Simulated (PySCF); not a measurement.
# C5H10O (propyl vinyl ether): levels of theory compared

Wanted: a comparison of 6 runs (B2PLYP/6-31G*, B3LYP/6-31G*, BHLYP/6-31G*, CAM-B3LYP/6-31G*, M06-2X/6-31G*, SCS-MP2/6-31G*) of C5H10O (propyl vinyl ether). 

The results are computed with PySCF 2.14.0.

2 further runs of the same task are left out: 2 set aside as unsound or not needed.

## Step 1: The structure to begin with

C5H10O: 16 atoms, total charge 0, spin state singlet. SMILES: `C=COCCC`. The C1–H7 distance was set to 2.360 Å, away from the relaxed value. At this shape a bond of the SMILES string is far longer than usual.

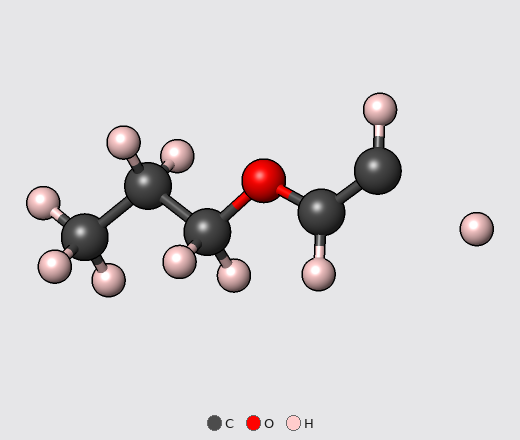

Viewed from a chosen angle; carbon dark grey, oxygen red, hydrogen pink.

## Step 2: The energy at B2PLYP/6-31G(d) (spherical functions) (run 1)

Contents of job.py:

```python
from pyscf import gto, dft, mp

molecule = gto.M(
    atom='''
C      3.099616     0.464340    -3.496564
C      1.380891     0.159962    -1.706634
O      1.671266     1.125838     0.651347
C     -0.313286     0.648456     2.372944
C      0.360118     1.873263     4.891949
C     -1.689423     1.439495     6.864086
H      2.491377    -1.257273    -7.566237
H      4.809516     1.501062    -3.144962
H     -0.354747    -0.883715    -2.039642
H     -2.094315     1.439155     1.647592
H     -0.567549    -1.400253     2.619931
H      2.151654     1.087023     5.542525
H      0.635224     3.893115     4.583678
H     -3.477708     2.237810     6.239003
H     -1.959313    -0.570890     7.199002
H     -1.166743     2.328762     8.639881
''',
    basis='6-31g*',
    unit='bohr',
    charge=0,
    verbose=3,
    max_memory=1860,
)

mf = dft.RKS(molecule, xc='0.53*HF + 0.47*B88, 0.73*LYP')
mf.conv_tol = 1e-10
mf.grids.level = 5
mf.kernel()
if not mf.converged:
    mf = mf.newton().run(mf.mo_coeff, mf.mo_occ)

pt = mp.MP2(mf, frozen=6).run()
e_final = mf.e_tot + 0.27 * pt.e_corr
print('PT2 part  %.8f' % (0.27 * pt.e_corr))
print(f'total energy: {e_final:.8f} hartree')
```

Command:

```
$ OMP_NUM_THREADS=1 python job.py
```

What it wrote:

```text
converged SCF energy = -270.935944696698
E(RMP2) = -271.990855691016  E_corr = -1.05491099431767
E(SCS-RMP2) = -271.985761024078  E_corr = -1.04981632738036
PT2 part  -0.28482597
total energy: -271.22077067 hartree
```

Wall time 40 s (1 thread of Intel Xeon at 2.70GHz, shared host); peak memory 0.56 GiB.

## Step 3: A single-point energy at B3LYP/6-31G(d) (spherical functions) (run 2)

Contents of input.xyz:

```xyz
16

C      1.640246     0.245718    -1.850302
C      0.730736     0.084648    -0.903112
O      0.884396     0.595768     0.344678
C     -0.165784     0.343148     1.255708
C      0.190566     0.991288     2.588708
C     -0.894004     0.761748     3.632318
H      1.318380    -0.665320    -4.003880
H      2.545086     0.794328    -1.664242
H     -0.187724    -0.467642    -1.079332
H     -1.108264     0.761568     0.871868
H     -0.300334    -0.740982     1.386408
H      1.138606     0.575228     2.932978
H      0.336146     2.060148     2.425578
H     -1.840324     1.184198     3.301538
H     -1.036824    -0.302102     3.809548
H     -0.617414     1.232328     4.572028
```

Contents of calc.py:

```python
from pyscf import gto, dft

mol = gto.Mole()
mol.atom = 'input.xyz'
mol.charge = 0
mol.verbose = 4
mol.max_memory = 1860
mol.basis = '6-31g*'
mol.build()

myscf = dft.RKS(mol)
myscf.xc = 'b3lyp'
myscf.grids.level = 5
myscf.conv_tol = 1e-10
myscf.kernel()
if not myscf.converged:
    myscf = myscf.newton().run(myscf.mo_coeff, myscf.mo_occ)

e_final = myscf.e_tot
print('Final energy', e_final)
```

Command:

```
$ OMP_NUM_THREADS=1 python calc.py
```

What it wrote:

```text
PySCF version 2.14.0

[... 88 lines left out ...]
converged SCF energy = -271.550158844053
Final energy -271.55015884405265
```

It took 48 s on 1 thread of Intel Xeon at 2.70GHz, shared host; peak memory 0.56 GiB.

Runs 3 to 5 aren't shown in full; the table further down has their settings and results.

## Step 4: A single-point energy at SCS-MP2/6-31G(d) (spherical functions) (run 6)

Contents of job.py:

```python
from pyscf import gto, scf, mp

molecule = gto.M(
    atom='''
C    1.640246   0.245718  -1.850302
C    0.730736   0.084648  -0.903112
O    0.884396   0.595768   0.344678
C   -0.165784   0.343148   1.255708
C    0.190566   0.991288   2.588708
C   -0.894004   0.761748   3.632318
H    1.318380  -0.665320  -4.003880
H    2.545086   0.794328  -1.664242
H   -0.187724  -0.467642  -1.079332
H   -1.108264   0.761568   0.871868
H   -0.300334  -0.740982   1.386408
H    1.138606   0.575228   2.932978
H    0.336146   2.060148   2.425578
H   -1.840324   1.184198   3.301538
H   -1.036824  -0.302102   3.809548
H   -0.617414   1.232328   4.572028
''',
    charge=0,
    max_memory=1860,
    verbose=4,
    basis='6-31g*',
)

myscf = scf.RHF(molecule)
myscf.conv_tol = 1e-10
myscf.kernel()
if not myscf.converged:
    myscf = myscf.newton().run(myscf.mo_coeff, myscf.mo_occ)

pt = mp.MP2(myscf, frozen=6).run()
etot = myscf.e_tot + 1.2 * pt.e_corr_os + pt.e_corr_ss / 3
print(f'total energy: {etot:.8f} hartree')
```

Command:

```
$ OMP_NUM_THREADS=1 python job.py
```

What it wrote:

```text
PySCF version 2.14.0

[... 74 lines left out ...]
converged SCF energy = -269.761689754251
[... 1 line left out ...]
******** <class 'pyscf.mp.mp2.RMP2'> ********
nocc = 18, nmo = 98
frozen orbitals 6
E(RMP2) = -270.604919172247  E_corr = -0.843229417995904
E(SCS-RMP2) = -270.599133142946  E_corr = -0.83744338869532
E_corr(same-spin) = -0.201267591807421
E_corr(oppo-spin) = -0.641961826188483
total energy: -270.59913314 hartree
```

Wall time 4.8 s (1 thread of Intel Xeon at 2.70GHz, shared host); peak memory 0.3 GiB.

## Step 5: Overview of the runs

```csv
run,level,frozen core orbitals,integration grid,energy (Eh),dipole moment (D) of the reference,HOMO energy (eV),LUMO energy (eV),wall time
1,B2PLYP/6-31G* (spherical functions),6,5,-271.220771,2.73,-7.70,-1.67,40 s
2,B3LYP/6-31G* (spherical functions),–,5,-271.550159,2.65,-6.28,-3.19,48 s
3,BHLYP/6-31G* (spherical functions),–,5,-271.360811,2.67,-7.75,-1.99,41 s
4,CAM-B3LYP/6-31G* (spherical functions),–,5,-271.388264,2.60,-7.87,-1.82,83 s
5,M06-2X/6-31G* (spherical functions),–,5,-271.400130,2.37,-7.80,-2.12,65 s
6,SCS-MP2/6-31G* (spherical functions),6,–,-270.599133,3.05,-9.30,0.62,4.8 s
```

## Step 6: Summary of results

| quantity | value |
| --- | --- |
| run 6: total energy | -270.59913 Eh |
| run 6: dipole moment (Hartree–Fock density) | 3.05 D |
| run 6: HOMO energy (Hartree–Fock orbitals) | -9.30 eV |
| run 6: LUMO energy (Hartree–Fock orbitals) | 0.62 eV |
| run 6: HOMO–LUMO gap (Hartree–Fock orbitals) | 9.92 eV |
| run 6: correlation energy (6 core orbitals frozen) | -837.4 mEh |

Over runs 1, 2, 3, 4, 5 the dipole moment (its size) runs from 2.37 D (M06-2X/6-31G*) to 2.73 D (B2PLYP/6-31G*). A double hybrid's value is that of its SCF part. Over runs 1, 2, 3, 4, 5 the HOMO–LUMO gap runs from 3.09 eV (B3LYP/6-31G*) to 6.05 eV (CAM-B3LYP/6-31G*). Totals of different functionals can't be ranked against each other. In runs 1, 2, 3, 4, 5, 6 a closed-shell determinant meets a far-stretched bond, which it describes badly. All runs together took 4.7 min, the longest 83 s.
